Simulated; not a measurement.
## ZrSeS (1T monolayer (Janus)): converging the G0W0 gap

Aim: see how the G0W0 gap of ZrSeS (1T monolayer (Janus)) on PBE moves with empty bands and screening cutoff, and what each rung costs.

Program: an electronic-structure code. Level of theory: G0W0 on PBE, plane waves, PAW; PAW set soft_1. Results are calculated unless marked as measured.

## (1) The starting structure

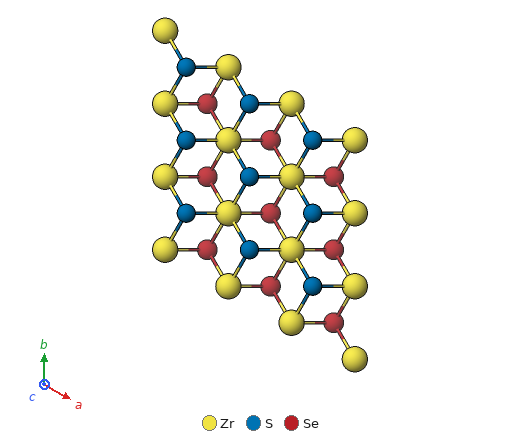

The cell as given, from above (zirconium yellow, sulfur blue, selenium red). 3×3×1 cells are drawn. Some periodic images of atoms are drawn too.

The cell holds 3 atoms: 1 Zr, 1 S and 1 Se. Its edges and angles: a = 3.748 Å, b = 3.748 Å, c = 29.200 Å, α = 90.0°, β = 90.0°, γ = 120.0°. Vacuum lies along c.

The structure was relaxed with PBE. The runs that relaxed it are not among those shown. The Coulomb interaction is cut off across the vacuum.

## (2) 113 empty bands, screening to 27 eV

Now the one-shot GW correction: screening in the RPA, then the self-energy of the levels asked for. This step takes PAW set soft_1 files.

input.yaml reads:

```yaml
crystal:
  lattice:
    - [3.7477856942, 0.0, 0.0]
    - [-1.8738928471, 3.2456776191, 0.0]
    - [0.0, 0.0, 29.2]
  atoms:
    - { symbol: Zr, position: [0.0, 0.0, 0.504270718] }
    - { symbol: S, position: [0.3333333333, 0.6666666667, 0.551681759] }
    - { symbol: Se, position: [0.6666666667, 0.3333333333, 0.448318241] }
  periodic: [true, true, false]
kpoints:
  mp_grid: { grid: [6, 6, 1] }
hamiltonian:
  xc: pbe
  pseudopotentials: { kind: paw, paw: { folder: soft_1 } }
scf:
  occupations: { method: fixed }
gw:
  n_empty_bands: 113
  ecut_chi: 27.0
  qp_bands: [v2, c2]
  qp_kpoints: band_edges
  screening: { model: contour_deformation }
```

Launch:

```sh
> dft run input.yaml --threads 4 --pin off --max-ram 17510MiB --backend cpu --events-out ev --progress --plain --runs-dir out
```

Numbers of over 12 decimals in the logs are rounded to 6 here.

The log of the run:

```text
Engine: dft, aarch64-unknown-linux-gnu
Pseudopotentials: kind: paw
Pseudopotential: Zr, paw, valence charge 12, recommended cutoff 420 eV (normal), soft_1/Zr.paw
Pseudopotential: S, paw, valence charge 6, recommended cutoff 420 eV (normal), soft_1/S.paw
Pseudopotential: Se, paw, valence charge 16, recommended cutoff 420 eV (normal), soft_1/Se.paw
Functional definition: PBE
  parameter kappa = 0.804
  parameter beta = 0.066725
  exchange = pbe_x(kappa = kappa, mu = beta*pi^2/3)
  correlation = pbe_c(beta = beta)
Crystal: 3 atoms, lattice volume = 355.192 Å³
Basis set: ecut = 420 eV, 6973 PW (Γ)
Bands: 21, of which v1, the nominal top of the filled ones, is band 17 counted from 1 (16 counted from 0)
Symmetry: 6 space group operations
Space group: P3m1 (ITA 156), of the structure as read, at distance tolerance 7.1e-5 Å
k-points: 7 of 36 (time reversal used)
Non-local potential: Zr, projectors of the file, l = 0: 3, l = 1: 2, l = 2: 2, l = 3: 1
Non-local potential: S, projectors of the file, l = 0: 2, l = 1: 2, l = 2: 1
Non-local potential: Se, projectors of the file, l = 0: 2, l = 1: 2, l = 2: 3, l = 3: 1
PAW form: soft (Blöchl's): semilocal exchange-correlation on the pseudo side does not see the compensation charge
PAW one-centre angular grid: Zr, 590 points (default); XC on 64 Gauss nodes
PAW one-centre angular grid: S, 110 points (default); XC on 64 Gauss nodes
PAW one-centre angular grid: Se, 590 points (default); XC on 64 Gauss nodes
Initial density: superposition of atomic densities (neutral atoms: chi_scale 0, normalization atom)
Initial wavefunctions: pseudopotential atomic-orbital guess
Functional: x = pbe(κ = 0.804, μ = 0.219515), c = pbe(β = 0.066725)
SCF iter   1: F=—  HF=-10560.060001 eV  |F-HF|=—  |Δ(HF+E_count)|=         —  Δρ=2.04e-2  dr2=2.41e0  ethr=3.10e-3  ⟨swp⟩=7.0  Hψ=823  notcnv=0  defer=13
preconditioner: auto → none  [insulator: Δε(μ)=1.456 eV  Ē_g=8.206 eV  n_scr=16 (ndim 8)  ℏωp=7.9 eV  f_vac=0.759  ε∞_Penn≈1.9]
SCF iter   2: F=—  HF=-10559.547688 eV  |F-HF|=—  |Δ(HF+E_count)|=   5.12e-1  Δρ=1.17e-2  dr2=1.01e0  ethr=3.10e-3  ⟨swp⟩=5.3  Hψ=433  notcnv=0  defer=14
SCF iter   3: F=—  HF=-10559.439816 eV  |F-HF|=—  |Δ(HF+E_count)|=   1.08e-1  Δρ=6.59e-3  dr2=3.79e-1  ethr=2.96e-3  ⟨swp⟩=4.4  Hψ=306  notcnv=0  defer=12
SCF iter   4: F=—  HF=-10559.382199 eV  |F-HF|=—  |Δ(HF+E_count)|=   5.76e-2  Δρ=3.32e-3  dr2=4.91e-2  ethr=1.12e-3  ⟨swp⟩=2.9  Hψ=229  notcnv=0  defer=14
SCF iter   5: F=—  HF=-10559.380180 eV  |F-HF|=—  |Δ(HF+E_count)|=   2.02e-3  Δρ=7.31e-4  dr2=2.89e-3  ethr=1.44e-4  ⟨swp⟩=3.9  Hψ=287  notcnv=0  defer=14
SCF iter   6: F=—  HF=-10559.380801 eV  |F-HF|=—  |Δ(HF+E_count)|=   6.21e-4  Δρ=4.50e-4  dr2=6.67e-3  ethr=8.49e-6  ⟨swp⟩=4.4  Hψ=301  notcnv=0  defer=14
SCF iter   7: F=—  HF=-10559.380109 eV  |F-HF|=—  |Δ(HF+E_count)|=   6.91e-4  Δρ=2.00e-4  dr2=2.67e-4  ethr=8.49e-6  ⟨swp⟩=3.1  Hψ=224  notcnv=0  defer=14
SCF iter   8: F=—  HF=-10559.380082 eV  |F-HF|=—  |Δ(HF+E_count)|=   2.69e-5  Δρ=4.78e-5  dr2=1.72e-5  ethr=7.85e-7  ⟨swp⟩=3.3  Hψ=254  notcnv=0  defer=14
SCF iter   9: F=—  HF=-10559.380080 eV  |F-HF|=—  |Δ(HF+E_count)|=   2.04e-6  Δρ=1.34e-5  dr2=8.02e-7  ethr=5.06e-8  ⟨swp⟩=3.1  Hψ=274  notcnv=0  defer=12
SCF iter  10: F=—  HF=-10559.380080 eV  |F-HF|=—  |Δ(HF+E_count)|=   1.22e-7  Δρ=3.45e-6  dr2=1.79e-7  ethr=2.36e-9  ⟨swp⟩=4.1  Hψ=367  notcnv=0  defer=11
SCF iter  11: F=-10559.380080 eV  HF=-10559.380080 eV  |F-HF|=3.31e-9  |Δ(HF+E_count)|=   3.39e-8  Δρ=5.63e-7  dr2=4.21e-9  ethr=2.94e-10  ⟨swp⟩=11.4  Hψ=735  notcnv=0
SCF 1 converged in 11 iterations: F = -10559.380080 eV  dr2 = 4.21e-9
  greatest PAW one-centre occupation: 1.000 electrons in one spin orbital (limit 2), on the Se atom at site 2 (counted from 0), in its partial waves of l = 2
NSCF: frozen V_eff on 7 k-points
G₀W₀ screening: q 1/7
[... further progress lines ...]
SCF converged after 11 iterations
Free energy (F): -10559.380080 eV
Harris-Foulkes:  -10559.380080 eV  (|F-HF|=3.31e-9)
Internal energy: -10559.380080 eV  (E = F + TS)
E sigma→0 (E₀):  -10559.380080 eV
Fermi energy:    -5.878412 eV
--- Per-component energies (eV) ---
  E_band       = -1004.107821
  E_kinetic    = 531.020429
  E_local      = -53956.677486  (includes V_loc(G=0)·N_el)
  E_nonlocal   = -247.393379
  E_hartree    = 26658.234782
  E_xc         = -329.138231
  E_vxc        = -356.272968  (∫ρ·V_xc dr)
  E_paw        = -5701.804747  (= ΣΔE_a)
  E_vpaw       = -291.261706  (= ΣTr[D̂ρ^β])
  E_aug_tail   = -0.000397  (compensation charges beyond the density's cutoff)
  E_ewald      = 22486.378948
  E_smearing   = -0.000000  (= −TS)
  E_closure    = -0.000000  (closes the sum)
  Σ components = -10559.380080   (vs F -10559.380080, Δ=0.00e0)
--- Band table (eV; the first three rows and the last of 7) ---
  k-point 0: bands = [... 13 lower, -8.7206, -6.9662, -5.8784, -5.8784, -4.6224, -4.6224, -3.8056, -1.1455]
  k-point 1: bands = [... 13 lower, -8.6010, -7.3964, -6.5519, -6.4862, -4.6143, -3.8892, -3.4081, -1.9623]
  k-point 2: bands = [... 13 lower, -8.5028, -8.4833, -6.9307, -6.8857, -4.9729, -3.2601, -2.9947, -1.3137]
  k-point 6: bands = [... 13 lower, -9.1497, -8.0211, -7.8174, -7.7503, -3.9254, -3.3940, -3.1122, -1.3283]
--- G₀W₀: contour deformation, 7 samples at zero and on the imaginary axis and 2 off it, 36 q-points, 113 empty bands' worth ---
  eigenvalues of the whole cell's RPA ε∞ on this k-mesh (on a slab, of 1 + 4πα/V) = 1.1627, 4.4416, 4.4416; static W/v taken at q = 0 is 0.443670
  gw.qp_kpoints: band_edges: 5 of 7 stored k-points solved, in 1 pass; an edge of the gap read off the rows below is read off those points alone
    valence top: of the k-points left out ik 4 came nearest to being solved in a further pass, in band 17 (counted from 1, as in the quasiparticle table): it holds the edge there only if its correction is more favourable than any solved in that band by at least 0.751 eV; those differ by 0.262 eV
    conduction bottom: of the k-points left out ik 5 came nearest to being solved in a further pass, in band 18 (counted from 1, as in the quasiparticle table): it holds the edge there only if its correction is more favourable than any solved in that band by at least 0.723 eV; those differ by 0.140 eV
  `?` marks the rows in doubt; gw_qp.tsv's column doubts and the gw_qp event give each row's grounds
    ik  band        ε_KS         Σx   Σc(E_QP)       V_xc       Z   E_QP_lin       E_QP  E_QP is
     0    16     -5.8784   -17.5682     1.9483   -15.6976  0.7105    -5.8010    -5.8007  root
     0    17     -5.8784   -17.5682     1.9483   -15.6976  0.7105    -5.8010    -5.8007  root
     0    18     -4.6224   -10.4340    -4.3734   -15.8887  0.6986    -3.4254    -3.5411  root ?
     0    19     -4.6224   -10.4340    -4.3734   -15.8887  0.6986    -3.4254    -3.5411  root ?
     1    16     -6.5519   -17.0394     2.3746   -14.5795  0.6964    -6.6375    -6.6371  root
     1    17     -6.4862   -16.9685     1.7580   -15.2828  0.7018    -6.4142    -6.4139  root
     1    18     -4.6143   -10.2472    -4.1335   -15.3961  0.6996    -3.5021    -3.5989  root
     1    19     -3.8892   -10.9638    -4.4121   -16.4309  0.6817    -2.7141    -2.8341  root ?
     2    16     -6.9307   -17.2845     2.5124   -14.6828  0.6873    -7.0204    -7.0200  root
     2    17     -6.8857   -17.2836     2.1964   -15.0694  0.6949    -6.9036    -6.9036  root
     2    18     -4.9729    -9.9246    -3.8541   -14.7290  0.7042    -3.9455    -4.0225  root
     2    19     -3.2601   -10.8338    -5.1702   -17.1257  0.6671    -1.9913    -2.1384  root ?
     3    16     -7.2949   -17.1977     2.6693   -14.3821  0.6794    -7.4427    -7.4412  root
     3    17     -6.8891   -17.5442     2.4166   -15.0681  0.6956    -6.9488    -6.9486  root
     3    18     -5.1277   -10.0641    -3.6969   -14.7023  0.7052    -4.1192    -4.1865  root
     3    19     -3.0738   -10.9967    -5.5614   -17.7312  0.6661    -1.7125    -1.9007  root ?
     6    16     -7.8174   -17.4679     2.6988   -14.7131  0.6593    -7.8738    -7.8735  root
     6    17     -7.7503   -17.3695     2.9601   -14.2248  0.6701    -7.9369    -7.9349  root
     6    18     -3.9254    -9.9378    -4.9376   -15.9409  0.6853    -2.7316    -2.8599  root ?
     6    19     -3.3940   -10.7285    -4.7857   -16.5864  0.6715    -2.1936    -2.3218  root ?
```

Elapsed: 30 s, on 4 threads of Arm Neoverse V1, shared host; peak memory 1.2 GiB.

In the SCF lines HF is the Harris–Foulkes energy and dr2 the Hartree energy of the density residual, in eV; the loop may stop once dr2 is under the threshold and the program's other checks hold. Hψ counts applications of the Hamiltonian.

This step gave:

```
bands summed                                 : 130
plane waves in the screening matrix          : 127
q-points in the mesh                         : 36
G0W0 gap on the mesh                         : 1.614 eV
k of the valence top                         : 0, 0, 0
k of the conduction bottom                   : 0, -0.5, 0
starting gap on the mesh                     : 0.7507 eV
Z at the valence top                         : 0.7105
Z at the conduction bottom                   : 0.7052
least direct G0W0 gap on the computed points : 2.260 eV
```

The gap on the mesh goes from 0.75 eV to 1.61 eV, a correction of +0.86 eV. Between the two edge states, bare exchange in place of the xc potential would open the gap by 6.51 eV, and correlation takes back 5.65 eV.

## (3) 320 empty bands, screening to 54 eV

Bands and screening cutoff are moved together, since each hides the error of the other.

Changes to input.yaml since step 2:

```diff
@@ -18,4 +18,4 @@
 gw:
-  n_empty_bands: 113
-  ecut_chi: 27.0
+  n_empty_bands: 320
+  ecut_chi: 54.0
   qp_bands: [v2, c2]
```

The log of the run:

```text
[...]
Crystal: 3 atoms, lattice volume = 355.192 Å³
Basis set: ecut = 420 eV, 6973 PW (Γ)
Bands: 21, of which v1, the nominal top of the filled ones, is band 17 counted from 1 (16 counted from 0)
Symmetry: 6 space group operations
[...]
k-points: 7 of 36 (time reversal used)
[...]
SCF iter   1: F=—  HF=-10560.060001 eV  |F-HF|=—  |Δ(HF+E_count)|=         —  Δρ=2.04e-2  dr2=2.41e0  ethr=3.10e-3  ⟨swp⟩=7.0  Hψ=823  notcnv=0  defer=13
[...]
SCF iter  11: F=-10559.380080 eV  HF=-10559.380080 eV  |F-HF|=3.31e-9  |Δ(HF+E_count)|=   3.39e-8  Δρ=5.63e-7  dr2=4.21e-9  ethr=2.94e-10  ⟨swp⟩=11.4  Hψ=735  notcnv=0
SCF 1 converged in 11 iterations: F = -10559.380080 eV  dr2 = 4.21e-9
[...]
NSCF: frozen V_eff on 7 k-points
G₀W₀ screening: q 1/7
[... further progress lines ...]
SCF converged after 11 iterations
Free energy (F): -10559.380080 eV
[...]
Internal energy: -10559.380080 eV  (E = F + TS)
E sigma→0 (E₀):  -10559.380080 eV
Fermi energy:    -5.878412 eV
[...]
--- Band table (eV; the first three rows and the last of 7) ---
  k-point 0: bands = [... 13 lower, -8.7206, -6.9662, -5.8784, -5.8784, -4.6224, -4.6224, -3.8056, -1.1455]
  k-point 1: bands = [... 13 lower, -8.6010, -7.3964, -6.5519, -6.4862, -4.6143, -3.8892, -3.4081, -1.9623]
  k-point 2: bands = [... 13 lower, -8.5028, -8.4833, -6.9307, -6.8857, -4.9729, -3.2601, -2.9947, -1.3137]
  k-point 6: bands = [... 13 lower, -9.1497, -8.0211, -7.8174, -7.7503, -3.9254, -3.3940, -3.1122, -1.3283]
[...]
bands read: the sum over 337 bands ends inside a degenerate multiplet in 1 slot, whose members it reads at an even weight; the widest, k=0: bands 337 to 338 (counted from 1) at 1/2 each
[...]
0    16     -5.8784   -17.5682     1.6463   -15.6976  0.7012    -6.1052    -6.1027  root
     0    17     -5.8784   -17.5682     1.6463   -15.6976  0.7012    -6.1052    -6.1027  root
     0    18     -4.6224   -10.4340    -4.6801   -15.8887  0.6909    -3.8014    -3.8478  root
     0    19     -4.6224   -10.4340    -4.6801   -15.8887  0.6909    -3.8014    -3.8478  root
     1    16     -6.5519   -17.0394     2.1211   -14.5795  0.6875    -6.8976    -6.8905  root
     1    17     -6.4862   -16.9685     1.4643   -15.2828  0.6932    -6.7105    -6.7076  root
     1    18     -4.6143   -10.2472    -4.4330   -15.3961  0.6918    -3.8564    -3.8984  root
     1    19     -3.8892   -10.9638    -4.7218   -16.4309  0.6726    -3.0977    -3.1439  root
[...]
6    16     -7.8174   -17.4679     2.4604   -14.7131  0.6499    -8.1203    -8.1119  root
     6    17     -7.7503   -17.3695     2.7427   -14.2248  0.6616    -8.1642    -8.1523  root
     6    18     -3.9254    -9.9378    -5.2426   -15.9409  0.6775    -3.1147    -3.1648  root
     6    19     -3.3940   -10.7285    -5.0919   -16.5864  0.6630    -2.5781    -2.6279  root
```

It took 2.3 min on 4 threads; peak memory 3.1 GiB.

This step gave:

```
bands summed                                 : 337
plane waves in the screening matrix          : 311
q-points in the mesh                         : 36
G0W0 gap on the mesh                         : 1.630 eV
k of the valence top                         : 0, 0, 0
k of the conduction bottom                   : 0, -0.5, 0
starting gap on the mesh                     : 0.7507 eV
Z at the valence top                         : 0.7012
Z at the conduction bottom                   : 0.6975
least direct G0W0 gap on the computed points : 2.255 eV
```

Against the run with 6×6×1 mesh, 113 empty bands, screening to 27 eV, PAW set soft_1 files, the gap moves by +0.016 eV.

## (4) 688 empty bands, screening to 90 eV

Changes to input.yaml since step 3:

```diff
@@ -17,5 +17,6 @@
   occupations: { method: fixed }
+  convergence: { dr2_threshold: 1.0e-10 }
 gw:
-  n_empty_bands: 320
-  ecut_chi: 54.0
+  n_empty_bands: 688
+  ecut_chi: 90.0
   qp_bands: [v2, c2]
```

The log of the run:

```text
[...]
Crystal: 3 atoms, lattice volume = 355.192 Å³
Basis set: ecut = 420 eV, 6973 PW (Γ)
Bands: 21, of which v1, the nominal top of the filled ones, is band 17 counted from 1 (16 counted from 0)
Symmetry: 6 space group operations
[...]
k-points: 7 of 36 (time reversal used)
[...]
1    19     -3.8893   -10.9638    -4.8999   -16.4309  0.6683    -3.2986    -3.3220  root
[...]
6    16     -7.8175   -17.4679     2.2778   -14.7131  0.6451    -8.3160    -8.2946  root
     6    17     -7.7504   -17.3695     2.5709   -14.2248  0.6576    -8.3509    -8.3242  root
     6    18     -3.9255    -9.9378    -5.3979   -15.9409  0.6745    -3.2908    -3.3202  root
     6    19     -3.3941   -10.7285    -5.2705   -16.5864  0.6576    -2.7805    -2.8066  root
[key lines of the parts left out:]
SCF converged after 13 iterations
Free energy (F): -10559.380080 eV
Fermi energy:    -5.878483 eV
```

Wall time 11 min (4 threads); peak memory 8.4 GiB; 44 min of CPU time.

Numbers from this step:

```yaml
bands_summed: 705
plane_waves_in_the_screening_matrix: 651
g0w0_gap_on_the_mesh: 1.723 eV
k_of_the_valence_top: 0, 0, 0
k_of_the_conduction_bottom: 0, -0.5, 0
starting_gap_on_the_mesh: 0.7507 eV
least_direct_g0w0_gap_on_the_computed_points: 2.337 eV
```

Against the run with 6×6×1 mesh, 320 empty bands, screening to 54 eV, PAW set soft_1 files, the gap moves by +0.09 eV.

(Part 1 of 2 ends here.)

[Paths, hosts, dates, memory and timing lines, banners, echoed tables and standing remarks are left out of the program output.]

[Logs are printed without paths, hosts, clocks, repeated set-up lines and the standing remarks that a program may print on its own settings, such as how far it seeks lower states.]

[Runs of the session that timed out or met a known fault of the program may be left out.]

[Cells called generated may have been cut or substituted from an entry of the Crystallography Open Database or the Materials Project.]

[Hosts, paths, dates, database ids (printed as entryN), source tags and the programs' standing remarks are cut or masked in the printed files.]
